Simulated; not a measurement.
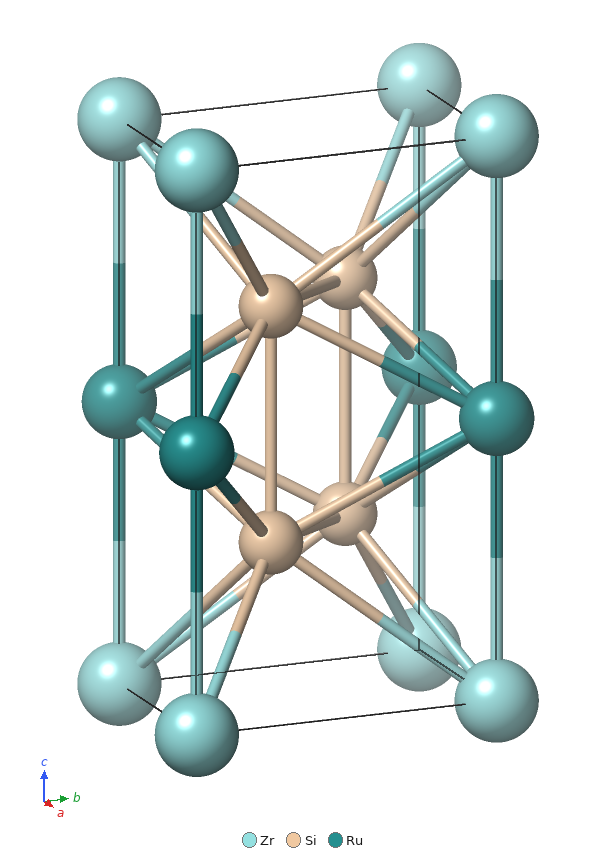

An orthographic ball-and-stick view of the structure, slightly off an axis. The wireframe shows the conventional unit cell. Cell: a = 4.17 Å, b = 4.17 Å, c = 5.95 Å, α = 90.00°, β = 90.00°, γ = 120.00°.

The cell started as a random cell made by a generator, so it need not be a real form of the compound. Earlier steps of the study, as a rule a relaxation of our own, may have changed the cell and positions, so they can lie some per cent off the listed ones. It went into a calculation with the program.

> In words:

The stoichiometry is ZrSi$_{4}$Ru. Space group P6/mmm (No. 191), lattice primitive hexagonal. It has 6 atoms to the cell (1 Zr, 4 Si, 1 Ru). Around each Zr lie twelve Si and two Ru (about 3.0 Å to Si, 3.0 Å to Ru). Each Si atom is coordinated by four Si, three Zr and three Ru (about 2.4 to 2.5 Å to Si, 3.0 Å to Zr, 2.7 Å to Ru). About every Ru there are twelve Si and two Zr (about 2.7 Å to Si, 3.0 Å to Zr). The bonds build a three-dimensional framework.

Calculation details: unnamed code, DFT PBE, scalar-relativistic, plane waves, PAW; a cutoff energy of 420 eV, k-grid 12×12×6, Gaussian smearing of 0.1 eV, no spin polarisation.

> What is the electronic character?

A metal: bands cross the Fermi level.

> Give the Bader charge of each element.

Zr +1.51 e; Si -0.25 e; Ru -0.52 e.

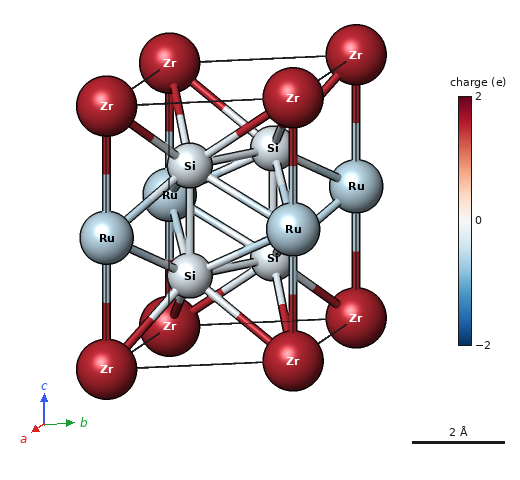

The atoms coloured by those charges. The run's cell of 6 atoms is drawn.

> Is this an equilibrium geometry for the method given?

Yes. All forces vanish to within 0.01 eV/Å. The pressure is 0.0 GPa, close to zero.

Time and hardware: the PBE single point behind this (6 atoms in its input) took 72 s of wall time on one thread of Arm Neoverse V2, with a peak memory of 0.55 GiB. Command: `dft run input.yaml --threads 1 --pin off --max-ram 2560MiB --backend cpu --events-out ev --progress --plain --runs-dir out`. The host was shared with other jobs. The program was a development build.
